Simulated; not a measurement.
**Run report: LaW2, single-point calculation**

System: LaW2 (Fd-3m, 6 atoms in the cell).
Method: DFT with PBE, PAW plane waves, no spin polarisation.

The structure is a generated one, with these elements put on the sites of a known structure type; it need not be a known phase.

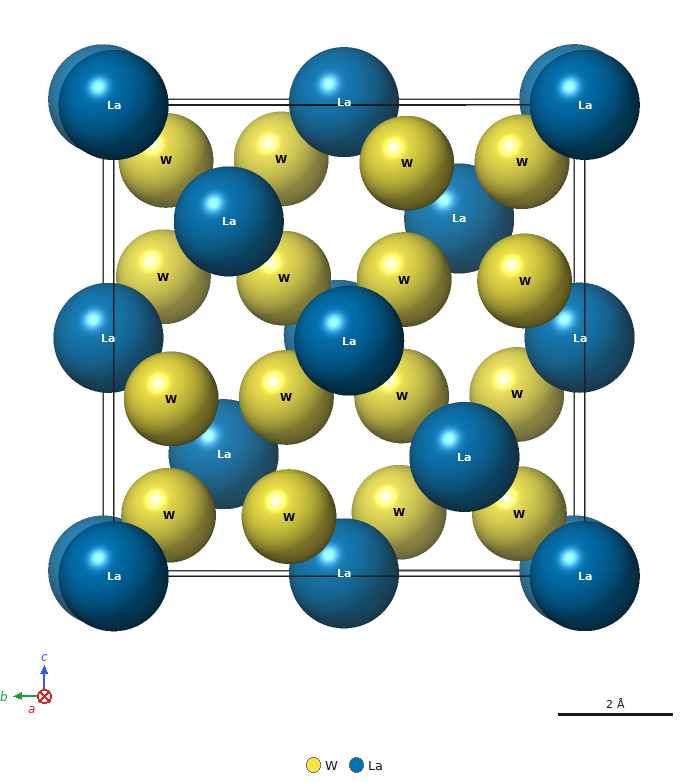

Figure 1. The structure as given in the input (spheres-only view of the cell 4 times as large as that of the calculation, set on its symmetry axes, seen at an oblique angle).

### Results in brief

```csv
quantity,value
outcome,converged
space group (tolerance 0.01 Å),Fd-3m (227)
electrons treated,78
free energy,−54036.3566 eV
Fermi energy,14.907 eV
pressure,−13.27 GPa
largest force (length of the vector),under 0.001 eV/Å
hardware,"1 thread of an x86-64 CPU, shared host"
wall time,54 s
peak memory,0.58 GiB
```

Spin–orbit coupling is left out, which matters for W. The cell is under a tension of 13.3 GPa at this level, so it is not at its equilibrium volume.

### Input file
```yaml
crystal:
  lattice:
    - [0.0, 4.155915, 4.155915]
    - [4.155915, 0.0, 4.155915]
    - [4.155915, 4.155915, 0.0]
  atoms:
    - { symbol: W, position: [0.625, 0.625, 0.625] }
    - { symbol: W, position: [0.125, 0.625, 0.625] }
    - { symbol: W, position: [0.625, 0.625, 0.125] }
    - { symbol: W, position: [0.625, 0.125, 0.625] }
    - { symbol: La, position: [0.0, 0.0, 0.0] }
    - { symbol: La, position: [0.25, 0.25, 0.25] }
  symmetry: { tolerance: 0.0003 }
kpoints:
  mp_grid: { grid: [7, 7, 7], shift: [0, 0, 0] }
  band_path:
    path:
      - [0.0, 0.0, 0.0]
      - [0.5, 0.0, 0.5]
      - [0.625, 0.25, 0.625]
      - [0.375, 0.375, 0.75]
      - [0.0, 0.0, 0.0]
      - [0.5, 0.5, 0.5]
      - [0.5, 0.25, 0.75]
      - [0.5, 0.0, 0.5]
    npoints: 8
magnetization:
  spin_polarized: false
scf:
  occupations: { method: fermi_dirac }
  lower_state_search: "off"
  max_iter: 200
hamiltonian:
  pseudopotentials: { kind: paw }
  xc: pbe
basis:
  ecutwfc: 420
  fft_grid_basis: typed
output:
  forces: true
  stress: true
  eigenvalues: true
  bader: true
  populations: true
  elf: true
  write_potential: true
  volumetric_format: npy
  dos:
    e_range: [-12, 8]
    de: 0.05
    projected: { site_lists: { La: [La], W: [W] } }
  write_density: true
checkpoint:
  read: saved_state
```

Launch command:
```bash
dft run input.yaml --threads 1 --pin off --max-ram 2560MiB --backend cpu --events-out ev --progress --plain --runs-dir out
```

### Output
```
Warning: checkpoint.read: basis.xc_grid differs: saved 1, current 2 (points along each axis for each point of the dense box; where the key is left out runs that use forces, runs that use the stress, dielectric runs by a finite field, finite-displacement phonons, runs of phonons.displacement_patterns under a GGA or a meta-GGA, phonons by method: dfpt, dielectric runs by the response, runs on support functions, runs on PAW files under a meta-GGA or a hybrid on one, runs at kind: all_electron or under a hybrid on a GGA, runs under a text's formulas of a gradient, and runs on PAW files that evaluate rPW86 or Becke's exchange or LYP's correlation can take a finer level, which can go by the root key accuracy; a number is taken as typed: the saved number, typed, holds this deck to the state's level, where the deck is accepted there); the SCF iterates at this deck's level from the saved density; a trajectory continued from that state goes on on another energy surface; basis.xc_grid: 1, typed and accepted, keeps it on the saved one
La: projections on atomic orbitals take those of the free atom [Kr 4d10] 4f0 5s2 5p6 5d1 6s2, of charge +0.00 (hamiltonian.pseudopotentials.projection_atoms); the dataset's partial waves leave at most 1.9e-5 of an orbital's norm unspanned inside its sphere
Engine: dft, x86_64-unknown-linux-gnu
Pseudopotentials: kind: paw
Pseudopotential: W, paw, valence charge 14, recommended cutoff 420 eV (normal), W.paw
Pseudopotential: La, paw, valence charge 11, recommended cutoff 420 eV (normal), La.paw
Functional definition: PBE
  parameter kappa = 0.804
  parameter beta = 0.06672455060314922
  exchange = pbe_x(kappa = kappa, mu = beta*pi^2/3)
  correlation = pbe_c(beta = beta)
Crystal: 6 atoms, lattice volume = 143.559 Å³
Basis set: ecut = 420 eV, 2741 PW (Γ), exchange–correlation on 80×80×80 points (8 copies of the dense FFT grid, shifted against one another)
Bands: 47, of which v1, the nominal top of the filled ones, is band 39 counted from 1 (38 counted from 0)
Symmetry: 48 space group operations
Space group: Fd-3m (ITA 227), of the structure as read, at distance tolerance 1.6e-3 Å
k-points: 20 of 343
Non-local potential: W, projectors of the file, l = 0: 3, l = 1: 2, l = 2: 2, l = 3: 1
Non-local potential: La, projectors of the file, l = 0: 3, l = 1: 2, l = 2: 2, l = 3: 3
PAW form: soft (Blöchl's): semilocal exchange-correlation on the pseudo side does not see the compensation charge
PAW one-centre angular grid: W, 590 points (default); XC on 64 Gauss nodes
PAW one-centre angular grid: La, 590 points (default); XC on 64 Gauss nodes
Initial density: read from a saved state, or passed on in memory by an earlier SCF of this step, an earlier step, the calling program or the single point that the run made first
Initial wavefunctions: pseudopotential atomic-orbital guess
Functional: x = pbe(κ = 0.804, μ = 0.2195149727645171), c = pbe(β = 0.06672455060314922)
iter 1 solved again at ethr=3.24e-6 eV; its pass at ethr=3.10e-3 eV (dr2=2.53e-3 eV) is discarded
SCF iter   1: F=—  HF=-54036.357461 eV  |F-HF|=—  |Δ(HF+E_count)|=         —  Δρ=1.25e-3  dr2=3.45e-3  ethr=3.24e-6  ⟨swp⟩=3.0  Hψ=5643  notcnv=0
preconditioner: auto → Kerker (q_TF=auto, 2.465 Å⁻¹)  [metal: Δε(μ)=0.004 eV  Ē_g=6.967 eV  σ=0.100 eV  W_gap=0.01  n_scr=26 (ndim 8)  ℏωp=20.1 eV  f_vac=0.000  D(μ)=7.63/eV (n_scr^D=64)]
SCF iter   2: F=—  HF=-54036.356886 eV  |F-HF|=—  |Δ(HF+E_count)|=   5.75e-4  Δρ=6.92e-4  dr2=1.17e-3  ethr=3.24e-6  ⟨swp⟩=1.1  Hψ=941  notcnv=0
SCF iter   3: F=—  HF=-54036.356602 eV  |F-HF|=—  |Δ(HF+E_count)|=   2.85e-4  Δρ=1.01e-4  dr2=8.36e-6  ethr=1.51e-6  ⟨swp⟩=2.0  Hψ=1234  notcnv=0
SCF iter   4: F=—  HF=-54036.356630 eV  |F-HF|=—  |Δ(HF+E_count)|=   2.80e-5  Δρ=1.49e-5  dr2=3.36e-7  ethr=1.07e-8  ⟨swp⟩=2.1  Hψ=1741  notcnv=0
iter 5 did not close the SCF: its close was put off for the readings that it lacked (scf_convergence_deferred on its scf_iter line)
SCF iter   5: F=-54036.356630 eV  HF=-54036.356630 eV  |F-HF|=3.64e-9  |Δ(HF+E_count)|=   5.95e-8  Δρ=2.98e-6  dr2=1.18e-8  ethr=4.30e-10  ⟨swp⟩=2.0  Hψ=1576  notcnv=0
SCF iter   6: F=-54036.356630 eV  HF=-54036.356630 eV  |F-HF|=8.00e-11  |Δ(HF+E_count)|=  6.91e-10  Δρ=7.84e-7  dr2=8.50e-10  ethr=1.51e-11  ⟨swp⟩=7.3  Hψ=6438  notcnv=0
SCF 1 converged in 6 iterations: F = -54036.356630 eV  dr2 = 8.50e-10
  greatest PAW one-centre occupation: 1.000 electrons in one spin orbital (limit 2), on the W atom at site 1 (counted from 0), in its partial waves of l = 0
```

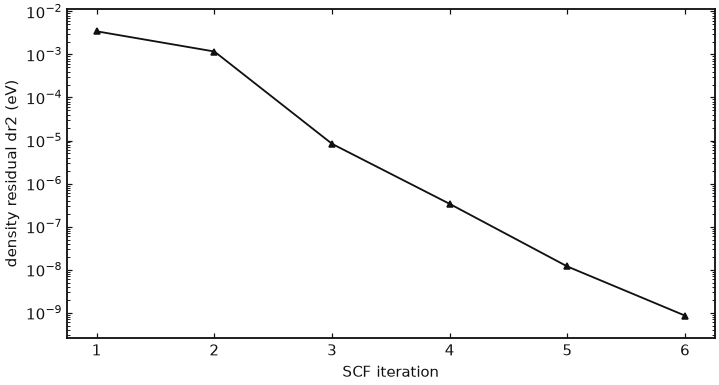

Figure 2. Convergence of the self-consistent field: density residual dr2 against the SCF iteration. The residual falls at every step.

```
NSCF: frozen V_eff on 57 k-points
SCF converged after 6 iterations
Free energy (F): -54036.356630 eV
Harris-Foulkes:  -54036.356630 eV  (|F-HF|=8.00e-11)
Internal energy: -54036.111344 eV  (E = F + TS)
E sigma→0 (E₀):  -54036.233987 eV
Entropy (-TS):   -0.245286 eV (-40.881 meV/atom)
Fermi energy:    14.907027 eV
--- Per-component energies (eV) ---
  E_band       = -700.649475
  E_kinetic    = 2157.229178
  E_local      = -4334.963111  (includes V_loc(G=0)·N_el)
  E_nonlocal   = 196.913966
  E_hartree    = 1569.715120
  E_xc         = -1334.583030
  E_vxc        = -1234.760505  (∫ρ·V_xc dr)
  E_paw        = -45081.018821  (= ΣΔE_a)
  E_vpaw       = -624.498803  (= ΣTr[D̂ρ^β])
  E_aug_tail   = -0.000235  (compensation charges beyond the density's cutoff)
  E_ewald      = -7209.404411
  E_smearing   = -0.245286  (= −TS)
  E_closure    = -0.000000  (closes the sum)
  Σ components = -54036.356630   (vs F -54036.356630, Δ=0.00e0)
--- Forces (eV/Å), atoms counted from 1 ---
  atom   1  W      0.00000000    -0.00000000    -0.00000000
  atom   2  W      0.00000000    -0.00000000     0.00000000
  atom   3  W      0.00000000    -0.00000000     0.00000000
  atom   4  W      0.00000000    -0.00000000    -0.00000000
  atom   5  La    -0.00000000    -0.00000000     0.00000000
  atom   6  La    -0.00000000     0.00000000     0.00000000
  max |Σ_I F_I| component: 2.78e-17 eV/Å
--- Stress (GPa, compression-positive) ---
      -13.273798      -0.000000       0.000000
       -0.000000     -13.273798       0.000000
        0.000000       0.000000     -13.273798
  P = ⅓ Tr σ = -13.2738 GPa (-132.738 kbar)
--- Band table (eV; the first three rows and the last of 20) ---
  k-point 0: bands = ["-58.7401", "-58.6936", "-58.6936", "-58.6936", "-23.3162", "-23.0699", "-23.0699", "-23.0699", "-22.9965", "-22.9965", "-22.7555", "-22.7555", "-22.7555", "-22.6072", "-22.6072", "-22.6072", "-16.9127", "-16.7006", "-0.9190", "-0.9190", "-0.9190", "-0.3659", "-0.3659", "-0.3659", "8.3808", "11.4645", "11.5027", "11.5027", "11.5027", "13.2513", "13.2513", "13.5579", "13.5579", "13.5579", "14.6489", "14.6489", "15.7327", "15.7327", "15.7327", "16.1135", "16.1135", "16.1135", "16.3194", "16.5417", "16.5417", "16.5417", "16.5708"]
  k-point 1: bands = ["-58.7384", "-58.6953", "-58.6936", "-58.6936", "-23.2951", "-23.0634", "-23.0608", "-23.0608", "-22.9911", "-22.9911", "-22.7667", "-22.7667", "-22.7555", "-22.6378", "-22.6113", "-22.6113", "-16.9041", "-16.7086", "-0.9273", "-0.9273", "-0.9127", "-0.3824", "-0.3545", "-0.3545", "8.5866", "11.5171", "11.5731", "11.5731", "11.6779", "13.3043", "13.3043", "13.3267", "13.4894", "13.4894", "14.7672", "14.7672", "15.2889", "15.4757", "15.4757", "15.8886", "16.1863", "16.2184", "16.2184", "16.4462", "16.4697", "16.4697", "16.6315"]
  k-point 2: bands = ["-58.7340", "-58.6998", "-58.6936", "-58.6936", "-23.2459", "-23.0437", "-23.0437", "-23.0356", "-22.9677", "-22.9677", "-22.8009", "-22.8009", "-22.7555", "-22.7211", "-22.6194", "-22.6194", "-16.8820", "-16.7293", "-0.9446", "-0.9446", "-0.9240", "-0.3886", "-0.3306", "-0.3306", "9.1263", "11.5492", "11.7428", "11.7428", "12.2053", "12.8344", "13.3835", "13.3835", "13.5439", "13.5439", "14.4402", "14.6619", "14.6619", "15.0563", "15.1512", "15.1512", "16.2552", "16.2756", "16.2792", "16.2792", "16.3751", "16.3751", "16.8732"]
  k-point 19: bands = ["-58.7201", "-58.7137", "-58.6936", "-58.6936", "-23.1039", "-23.0363", "-22.9939", "-22.9905", "-22.9304", "-22.9284", "-22.8646", "-22.8560", "-22.8151", "-22.7938", "-22.6735", "-22.6511", "-16.8183", "-16.7906", "-1.0689", "-1.0242", "-0.7043", "-0.5852", "-0.2507", "-0.2233", "10.4936", "10.9964", "12.5182", "12.5698", "12.6052", "12.8967", "13.2741", "13.3218", "13.5049", "13.6072", "13.8581", "13.9715", "14.2106", "14.3259", "14.6268", "14.8174", "15.0688", "15.3995", "15.7418", "15.8951", "16.9818", "16.9944", "17.3044"]
--- Löwdin populations: 6 sites ---
  site symbol       q [e]
     0      W     13.7755
     1      W     13.7755
     2      W     13.7755
     3      W     13.7755
     4     La     11.2294
     5     La     11.2294
  spilling = 0.005631 (of n_electrons = 78.000000)
--- Bader charges: 6 sites ---
  site symbol  charge [e]  shift [e]
     0      W     -0.5840     0.0000
     1      W     -0.5840     0.0000
     2      W     -0.5840     0.0000
     3      W     -0.5840     0.0000
     4     La      1.1679     0.0000
     5     La      1.1679     0.0000
  estimated error of the sums over rays = 3.7e-4 e
```

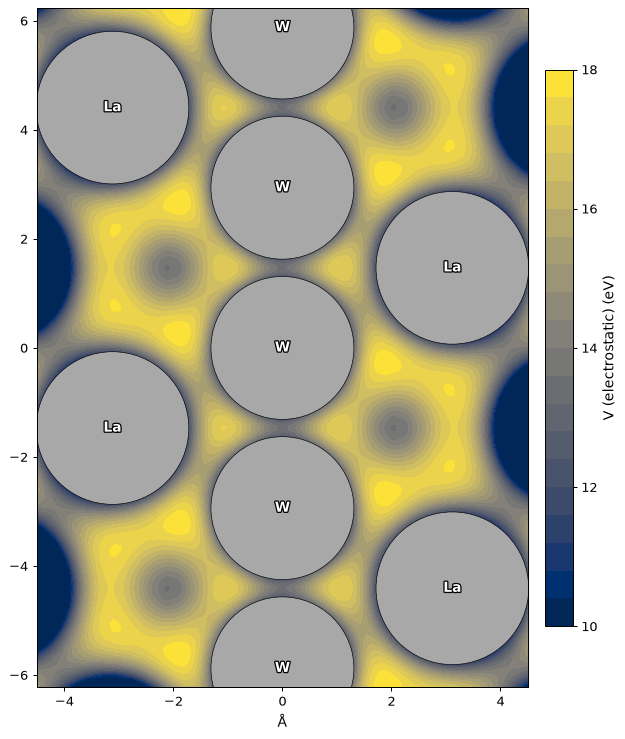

Figure 3. Electrostatic potential (local pseudopotential plus Hartree) felt by an electron on the (101) plane of the conventional cell. Grey discs, where drawn, cover atomic cores. The plane passes through W and La nuclei. Outside the cores the potential energy rises away from the atoms and is highest about 1.9 Å from the nearest atoms; outside the discs it spans about 7 eV, and its zero is arbitrary. In a PAW calculation such maps are meaningful between the atoms, not at the nuclei.
